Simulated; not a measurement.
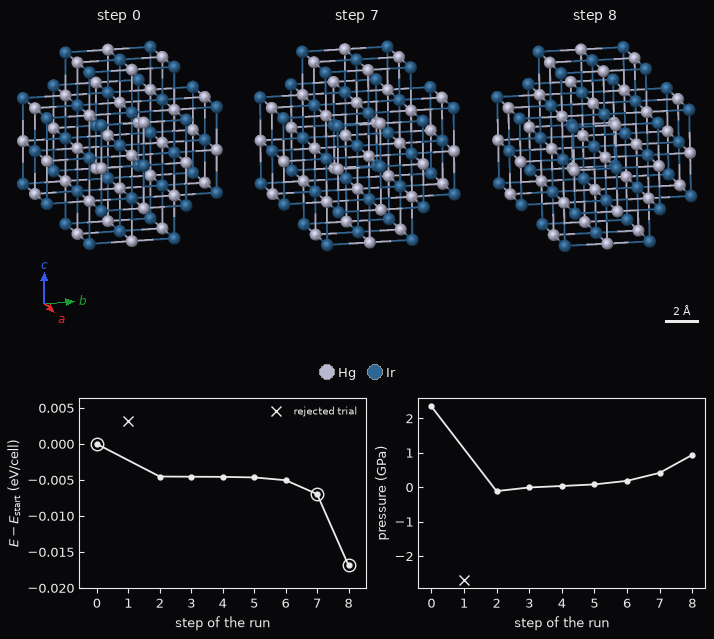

Frames of a relaxation of solid HgIr (built on the rock salt_225 type), marked on the history of the run. The picture is a ball-and-stick view of the conventional cell (4 times the calculation's cell), seen slightly off an axis. Lengths and directions refer to the drawn axes.

Method: DFT PBE, scalar-relativistic, plane waves, PAW; settings changed.

Input
```yaml
crystal:
  lattice:
    - [0.0, 2.6935292555, 2.6935292555]
    - [2.6935292555, 0.0, 2.6935292555]
    - [2.6935292555, 2.6935292555, 0.0]
  atoms:
    - { symbol: Hg, position: [0.0, 0.0, 0.0] }
    - { symbol: Ir, position: [0.5, 0.5, 0.5] }
basis:
  ecutwfc: 420
kpoints:
  mp_grid: { grid: [18, 18, 18], shift: [0.5, 0.5, 0.5] }
hamiltonian:
  xc: pbe
scf:
  occupations: { method: gaussian, width: 0.1 }
output:
  forces: true
  eigenvalues: true
  stress: true
relax:
  adjacent_minimum: "off"
  f_tol: 0.01
  max_steps: 80
  cell: { stress_tol: 0.05 }
```

Launched with:
```bash
dft run input.yaml --threads 1 --pin off --max-ram 2560MiB --backend cpu --events-out ev --progress --plain --runs-dir out
```

Describe the path.

The run was cut off at its time limit before the relaxation converged, so the last structure is only a point on the way. No atom moves by more than 0.005 Å relative to the cell. Cell: a = b = c 5.387 → 5.406 Å (+0.3 %), α 90.0° → 92.0°, β 90.0° → 92.0°, γ 90.0° → 92.0°. Volume +0.9 %. Some distances before and after: Hg1–Ir2 2.694 → 2.703 Å. Among the angles between lasting bonds that change: Ir2–Hg1–Ir2 90.0° → 88.0°, Hg1–Ir2–Hg1 90.0° → 92.0°, Hg1–Ir2–Hg1 90.0° → 88.0°. The space group (tolerance 0.01 Å) goes from Fm-3m (No. 225) to R-3m (No. 166). The energy falls by 16.8 meV per cell of the calculation in 7 accepted moves (8 points after the start). All forces vanish by symmetry, so only the cell relaxes. The pressure goes from 2.35 to 0.94 GPa. The line search rejected the trial step at point 1 of the run. The run took 4 min on 1 thread of Arm Neoverse V1, on a shared host, peak memory 0.66 GiB. From step 0 to 7: volume +1.4 %, energy −6.9 meV per cell of the calculation. From step 7 to 8: volume −0.5 %, energy −9.9 meV per cell of the calculation.

```tsv
step	E − E(0), meV/atom	pressure, GPa	volume, Å³/atom	note
0	0.00	2.35	19.542	
1	1.61	-2.68	20.308	rejected
2	-2.26	-0.11	19.892	
3	-2.27	0.00	19.876	
4	-2.28	0.04	19.870	
5	-2.32	0.08	19.862	
6	-2.51	0.19	19.846	
7	-3.47	0.42	19.807	
8	-8.42	0.94	19.709
```
